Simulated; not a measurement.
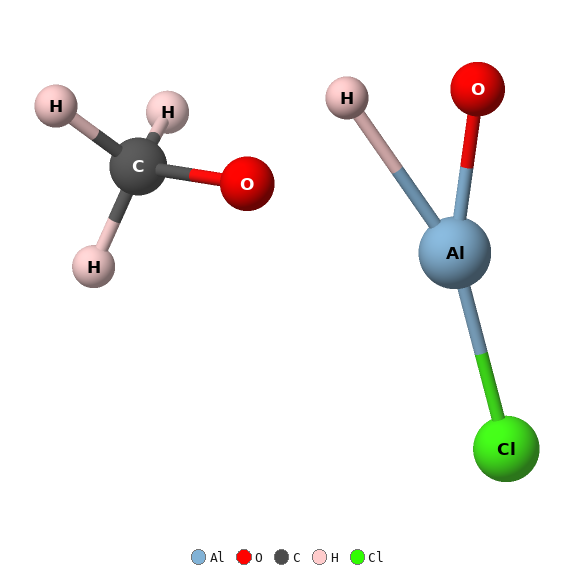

The picture shows the input geometry.

The calculation was set up as follows.

```yaml
crystal:
  periodic: [false, false, false]
  atoms:
    - {symbol: Al, position_ang: [-0.535460, -1.228486, 1.267312]}
    - {symbol: O, position_ang: [-0.477737, -0.006828, -0.535083]}
    - {symbol: C, position_ang: [0.586286, 0.785672, -0.982644]}
    - {symbol: O, position_ang: [-1.599785, -0.008805, 1.614372]}
    - {symbol: H, position_ang: [-1.205341, 0.358749, 0.453714]}
    - {symbol: Cl, position_ang: [0.575185, -2.940236, 1.569480]}
    - {symbol: H, position_ang: [1.380034, 0.162973, -1.430948]}
    - {symbol: H, position_ang: [1.050805, 1.404049, -0.186762]}
    - {symbol: H, position_ang: [0.225914, 1.473011, -1.769641]}
basis:
  gaussian: {orbitals: def2-SVP}
hamiltonian: {xc: pbe0, dispersion: d4}
saddle:
  f_tol: 0.04
  max_steps: 70
  order_check: false
  mode_guess:
    - [-0.0265, -0.5609, 0.8275]
    - [-0.5415, 0.8463, -0.0555]
    - [0.0000, 0.0000, 0.0000]
    - [-0.3082, -0.2872, 0.9069]
    - [0.8762, 0.0018, -1.6789]
    - [0.0000, 0.0000, 0.0000]
    - [0.0000, 0.0000, 0.0000]
    - [0.0000, 0.0000, 0.0000]
    - [0.0000, 0.0000, 0.0000]
```

What the program printed (its end):

```
mean field -24293.37518276 eV, -892.7650713253 hartree, gradient 2.4e-6 eV, S^2 0.000000; 0 other end points of the search recorded, 0 dependent functions left out
the calculation of the forces begins
reference -24293.37521707 eV, -892.7650725863 hartree; 28, 28 occupied and 70, 70 virtual orbitals, 994 factors
saddle step  70: F+E_penalty+E_count = -24293.46517793 eV  max|allowed force component| = 7.005e-2 eV/Å  curvature = +0.0091 eV/Å²  mode residual = 4.33e-1 eV/Å²  Δτ_max = 0.0508 Å  (1 rotations, 4 force calls, 75 SCF iters)  cluster: 3 rotations left out, max|force component along them| = 2.097e-7 eV/Å
Error: the saddle search did not converge after 70 steps: max|allowed force component| = 7.00e-2 eV/Å (threshold 4.0e-2). At the last step the curvature along the mode is +0.009 eV/Å² (extrapolated from the last rotation, not read by a force call), not resolved as negative, so the search is still climbing. That curvature's residual is 4.33e-1 eV/Å². Where the curvature misses the negative of `saddle.curvature_tol` by less than that, a larger `saddle.rotation.max_rotations` or a tighter `saddle.rotation.residual_tol` may find a negative one. To go on, start nearer the saddle, give a better `saddle.mode_guess`, or set a larger `saddle.max_steps` (a set value also replaces the default of 250 for a search that goes on from a second negative curvature), or search again from the last step's geometry and mode. From 53 of its steps before the last this search moved with no negative curvature along its mode to follow. A search started from a geometry of this one does not count those moves and, where it converges, warns only of its own. Where this run's directory can be resumed (`checkpoint.write`), a resume goes on for up to `saddle.max_steps` more
F+E_penalty+E_count at the last step = -24293.46517793 eV
to start another search from the last step: its geometry and its mode (saddle.mode_guess, Cartesian):
  atoms:
    - { symbol: Al, position_ang: [-1.19375530, -2.25544462, 4.18306837] }
    - { symbol: O, position_ang: [-0.49851579, 1.09444001, -2.26704885] }
    - { symbol: C, position_ang: [0.81193624, 1.13008603, -1.78222472] }
    - { symbol: O, position_ang: [-1.93507525, -2.39431245, 5.59477765] }
    - { symbol: H, position_ang: [-0.46823150, 1.02314330, -3.22528618] }
    - { symbol: Cl, position_ang: [-0.26299188, -2.01569070, 2.35049742] }
    - { symbol: H, position_ang: [1.41703789, 0.25696596, -2.09697883] }
    - { symbol: H, position_ang: [0.76754114, 1.11371530, -0.68253864] }
    - { symbol: H, position_ang: [1.36195544, 2.04719617, -2.07446622] }
  mode_guess:
    - [-0.05641002, -0.17934854, 0.36688751]
    - [0.07175630, 0.17707234, -0.33160924]
    - [0.00624487, 0.06052664, -0.14682187]
    - [0.04762067, -0.33337505, 0.40608841]
    - [0.18050857, 0.14293010, -0.33016666]
    - [-0.22013518, 0.06080134, 0.30742423]
    - [-0.00902107, 0.02511648, -0.07973569]
    - [-0.14901020, 0.02335860, -0.15093001]
    - [0.12844607, 0.02291808, -0.04113667]
```

The run did not converge.

The run behind this (9 atoms in its input) lasted 2.9 min of wall time on 4 threads (processor not recorded). The program was a development build.
